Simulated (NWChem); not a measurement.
**Single-point calculation, with input and output: NH3O (part 1 of 2)**

- system: NH3O (hydroxylamine), multiplicity 3
- method: HF/3-21G, UHF (NWChem 7.3.0)

The geometry is that of the parent species in another charge or spin state. The geometry comes from this level: PBE0-D4/def2-TZVP.

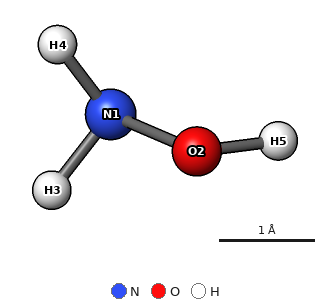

Figure 1. The structure as given in the input (ball-and-stick view, seen at a tilt; atoms are numbered from 1 in the order of the input). Bond lengths as drawn: H–N 1.02 Å, H–O 0.96 Å and N–O 1.42 Å.

### Results in brief

| quantity | value |
| --- | --- |
| outcome | converged |
| total energy | −130.000275 hartree |
| basis functions | 24 |
| ⟨S²⟩ | 2.017 |
| SCF solution under orbital rotations | stable |
| dipole moment | 2.36 D |
| hardware | 1 thread of Intel Xeon (Granite Rapids), 12 GiB of memory available, shared host |
| wall time | 0.74 s |
| peak memory | 0.1 GiB |

### The input
```
start run
title "H3NO energy"
memory stack 880 mb heap 220 mb global 1100 mb

geometry noautosym nocenter noautoz
 N     -0.165120    -0.361290    -0.321170
 O      0.364460     0.666040     0.508060
 H     -0.162690    -1.190020     0.266770
 H     -1.141650    -0.109840    -0.446210
 H      1.105010     0.995100    -0.007440
end

basis "ao basis" spherical bse
 * library 3-21G
end

scf
 nopen 2
 uhf
 thresh 1e-08
 maxiter 80
end

task scf
```

Launch command:
```bash
nwchem run.nw > run.out
```

### Log
```
Northwest Computational Chemistry Package (NWChem) 7.3.0
             --------------------------------------------------------

           Job information
           ---------------

    nwchem branch   = 7.3.0
    use scalapack   = T
    input           = run.nw
    prefix          = run.
    data base       = ./run.db
    status          = startup
    nproc           =        1

           Memory information
           ------------------

    heap     =     28835834 doubles =      220.0 Mbytes
    stack    =    115343359 doubles =      880.0 Mbytes
    global   =    144179200 doubles =     1100.0 Mbytes (distinct from heap & stack)
    total    =    288358393 doubles =     2200.0 Mbytes
    verify   = yes
    hardfail = no

           Directory information
           ---------------------

  0 permanent = .
  0 scratch   = .

                                NWChem Input Module
                                -------------------

                                    H3NO energy
                                    -----------

 Scaling coordinates for geometry "geometry" by  1.889725989
 (inverse scale =  0.529177249)

                             Geometry "geometry" -> ""
                             -------------------------

 Output coordinates in angstroms (scale by  1.889725989 to convert to a.u.)

  No.       Tag          Charge          X              Y              Z
 ---- ---------------- ---------- -------------- -------------- --------------
    1 N                    7.0000    -0.16512000    -0.36129000    -0.32117000
    2 O                    8.0000     0.36446000     0.66604000     0.50806000
    3 H                    1.0000    -0.16269000    -1.19002000     0.26677000
    4 H                    1.0000    -1.14165000    -0.10984000    -0.44621000
    5 H                    1.0000     1.10501000     0.99510000    -0.00744000

      Atomic Mass
      -----------

      N                 14.003070
      O                 15.994910
      H                  1.007825

 Effective nuclear repulsion energy (a.u.)      39.5936692615

            Nuclear Dipole moment (a.u.)
            ----------------------------
        X                 Y               Z
 ---------------- ---------------- ----------------
     2.9489363024     4.7139781703     3.0791384231

            XYZ format geometry
            -------------------
     5
 geometry
 N                    -0.16512000    -0.36129000    -0.32117000
 O                     0.36446000     0.66604000     0.50806000
 H                    -0.16269000    -1.19002000     0.26677000
 H                    -1.14165000    -0.10984000    -0.44621000
 H                     1.10501000     0.99510000    -0.00744000

 ==============================================================================
                                internuclear distances
 ------------------------------------------------------------------------------
       center one      |      center two      | atomic units |  angstroms
 ------------------------------------------------------------------------------
    2 O                |   1 N                |     2.68812  |     1.42249
    3 H                |   1 N                |     1.92016  |     1.01611
    4 H                |   1 N                |     1.92016  |     1.01611
    5 H                |   2 O                |     1.81496  |     0.96043
 ------------------------------------------------------------------------------
                         number of included internuclear distances:          4
 ==============================================================================

 ==============================================================================
                                 internuclear angles
 ------------------------------------------------------------------------------
        center 1       |       center 2       |       center 3       |  degrees
 ------------------------------------------------------------------------------
    2 O                |   1 N                |   3 H                |   104.53
    2 O                |   1 N                |   4 H                |   104.53
    3 H                |   1 N                |   4 H                |   105.98
    1 N                |   2 O                |   5 H                |   102.80
 ------------------------------------------------------------------------------
                            number of included internuclear angles:          4
 ==============================================================================

 Summary of "ao basis" -> "" (spherical)
 ------------------------------------------------------------------------------
       Tag                 Description            Shells   Functions and Types
 ---------------- ------------------------------  ------  ---------------------
 *                           3-21G                    on all atoms

                      Basis "ao basis" -> "ao basis" (spherical)
                      -----
  [basis functions not shown]

 Summary of "ao basis" -> "ao basis" (spherical)
 ------------------------------------------------------------------------------
       Tag                 Description            Shells   Functions and Types
 ---------------- ------------------------------  ------  ---------------------
 N                           3-21G                   5        9   3s2p
 O                           3-21G                   5        9   3s2p
 H                           3-21G                   2        2   2s

                                 NWChem SCF Module
                                 -----------------

                                    H3NO energy

  ao basis        = "ao basis"
  functions       =    24
  atoms           =     5
  alpha electrons =    10
  beta  electrons =     8
  charge          =   0.00
  wavefunction    = UHF
  input vectors   = atomic
  output vectors  = ./run.movecs
  use symmetry    = F
  symmetry adapt  = F

 Summary of "ao basis" -> "ao basis" (spherical)
 ------------------------------------------------------------------------------
       Tag                 Description            Shells   Functions and Types
 ---------------- ------------------------------  ------  ---------------------
 N                           3-21G                   5        9   3s2p
 O                           3-21G                   5        9   3s2p
 H                           3-21G                   2        2   2s

 Forming initial guess at       0.0s

      Superposition of Atomic Density Guess
      -------------------------------------

 Sum of atomic energies:        -129.87064681

      Non-variational initial energy
      ------------------------------

 Total energy =    -130.455953
 1-e energy   =    -256.012434
 2-e energy   =      85.962812
 HOMO         =      -0.284354
 LUMO         =       0.165153

 Starting SCF solution at       0.0s

 ----------------------------------------------
         Quadratically convergent UHF

 Convergence threshold     :          1.000E-08
 Maximum no. of iterations :           80
 Integral*density screening:          1.000E-10
 ----------------------------------------------

              iter       energy          gnorm     gmax       time
             ----- ------------------- --------- --------- --------
                 1     -129.9208773728  6.74D-01  2.03D-01      0.0
                 2     -129.9773307326  2.72D-01  7.95D-02      0.0
                 3     -129.9991166637  5.63D-02  2.05D-02      0.1
                 4     -130.0002688656  2.63D-03  1.18D-03      0.1
                 5     -130.0002751084  1.81D-05  4.92D-06      0.2
                 6     -130.0002751086  1.12D-09  3.19D-10      0.3

       Final UHF  results
       ------------------

         Total SCF energy =   -130.000275108615
      One electron energy =   -257.350657108719
      Two electron energy =     87.756712738569
 Nuclear repulsion energy =     39.593669261536

                       Sz =      1.0000
                 Sz(Sz+1) =      2.0000
                      S^2 =      2.0170

        Time for solution =      0.2s

          Final alpha eigenvalues
          -----------------------

              1
    1  -20.3791
    2  -15.5503
    3   -1.4071
    4   -1.1397
    5   -0.7121
    6   -0.6997
    7   -0.6634
    8   -0.5046
    9   -0.4357
   10   -0.1451
   11    0.2551
   12    0.3213
   13    0.3497
   14    1.1530
   15    1.1809
   16    1.2608
   17    1.3612
   18    1.4252
   19    1.5216
   20    1.8827

          Final beta eigenvalues
          ----------------------

              1
    1  -20.3378
    2  -15.4977
    3   -1.2704
    4   -1.0038
    5   -0.6639
    6   -0.5683
    7   -0.4702
    8   -0.3881
    9    0.1065
   10    0.2794
   11    0.3512
   12    0.3532
   13    0.5140
   14    1.1597
   15    1.2588
   16    1.3303
   17    1.4631
   18    1.5041
   19    1.5672
   20    1.9161

                    UHF Final Alpha Molecular Orbital Analysis
                    ------------------------------------------

 Vector    2  Occ=1.000000D+00  E=-1.555032D+01
              MO Center= -1.7D-01, -3.6D-01, -3.2D-01, r^2= 2.0D-02
   Bfn.  Coefficient  Atom+Function         Bfn.  Coefficient  Atom+Function
  ----- ------------  ---------------      ----- ------------  ---------------
     1      0.985334  1 N  s

 Vector    3  Occ=1.000000D+00  E=-1.407128D+00
              MO Center=  2.1D-01,  3.0D-01,  1.7D-01, r^2= 7.7D-01
   Bfn.  Coefficient  Atom+Function         Bfn.  Coefficient  Atom+Function
  ----- ------------  ---------------      ----- ------------  ---------------
    15      0.552208  2 O  s                  6      0.354069  1 N  s
    11      0.192193  2 O  s                 10     -0.190774  2 O  s

 Vector    4  Occ=1.000000D+00  E=-1.139728D+00
              MO Center= -6.8D-02, -1.1D-01, -6.8D-02, r^2= 1.3D+00
   Bfn.  Coefficient  Atom+Function         Bfn.  Coefficient  Atom+Function
  ----- ------------  ---------------      ----- ------------  ---------------
     6      0.637834  1 N  s                 15     -0.493463  2 O  s
     1     -0.187661  1 N  s                  2      0.179720  1 N  s

 Vector    5  Occ=1.000000D+00  E=-7.121054D-01
              MO Center= -2.7D-01, -3.6D-01, -1.8D-01, r^2= 1.0D+00
   Bfn.  Coefficient  Atom+Function         Bfn.  Coefficient  Atom+Function
  ----- ------------  ---------------      ----- ------------  ---------------
     4      0.269462  1 N  py                 3     -0.243562  1 N  px
     8      0.242213  1 N  py                 7     -0.218894  1 N  px
    19     -0.199732  3 H  s                 21      0.199526  4 H  s
     5     -0.177040  1 N  pz                 9     -0.159080  1 N  pz

 Vector    6  Occ=1.000000D+00  E=-6.997061D-01
              MO Center=  2.1D-01,  2.3D-01,  6.9D-02, r^2= 1.3D+00
   Bfn.  Coefficient  Atom+Function         Bfn.  Coefficient  Atom+Function
  ----- ------------  ---------------      ----- ------------  ---------------
    13     -0.253211  2 O  py                 4      0.250561  1 N  py
     8      0.243055  1 N  py                 5      0.236521  1 N  pz
     9      0.227328  1 N  pz                17     -0.222143  2 O  py
    12     -0.209916  2 O  px                16     -0.189173  2 O  px
    23     -0.157128  5 H  s

 Vector    7  Occ=1.000000D+00  E=-6.634357D-01
              MO Center=  7.5D-02,  8.3D-02,  2.4D-02, r^2= 1.2D+00
   Bfn.  Coefficient  Atom+Function         Bfn.  Coefficient  Atom+Function
  ----- ------------  ---------------      ----- ------------  ---------------
     3      0.269111  1 N  px                 7      0.267285  1 N  px
     9     -0.263335  1 N  pz                18     -0.257055  2 O  pz
    14     -0.249586  2 O  pz                15     -0.243115  2 O  s
     5     -0.227348  1 N  pz                 6      0.189433  1 N  s

 Vector    8  Occ=1.000000D+00  E=-5.046177D-01
              MO Center=  1.8D-01,  2.6D-01,  1.4D-01, r^2= 1.3D+00
   Bfn.  Coefficient  Atom+Function         Bfn.  Coefficient  Atom+Function
  ----- ------------  ---------------      ----- ------------  ---------------
    18      0.338966  2 O  pz                 9     -0.313256  1 N  pz
    14      0.300496  2 O  pz                 5     -0.288738  1 N  pz
    15      0.283422  2 O  s                 16     -0.225681  2 O  px
     7      0.221197  1 N  px                 3      0.198300  1 N  px
    12     -0.195383  2 O  px                 6      0.193609  1 N  s

 Vector    9  Occ=1.000000D+00  E=-4.357430D-01
              MO Center=  2.9D-01,  5.5D-01,  4.4D-01, r^2= 8.3D-01
   Bfn.  Coefficient  Atom+Function         Bfn.  Coefficient  Atom+Function
  ----- ------------  ---------------      ----- ------------  ---------------
    17      0.411493  2 O  py                16     -0.372228  2 O  px
    13      0.339206  2 O  py                12     -0.306860  2 O  px
    18     -0.272021  2 O  pz                14     -0.224250  2 O  pz

 Vector   10  Occ=1.000000D+00  E=-1.450871D-01
              MO Center=  1.8D-01,  1.9D-01,  3.3D-02, r^2= 1.4D+00
   Bfn.  Coefficient  Atom+Function         Bfn.  Coefficient  Atom+Function
  ----- ------------  ---------------      ----- ------------  ---------------
    15      0.755544  2 O  s                  6     -0.612486  1 N  s
     8     -0.516493  1 N  py                18     -0.463132  2 O  pz
    17     -0.454067  2 O  py                 9     -0.426185  1 N  pz
    24     -0.333076  5 H  s                  4     -0.293410  1 N  py
    13     -0.271660  2 O  py                14     -0.266908  2 O  pz
```
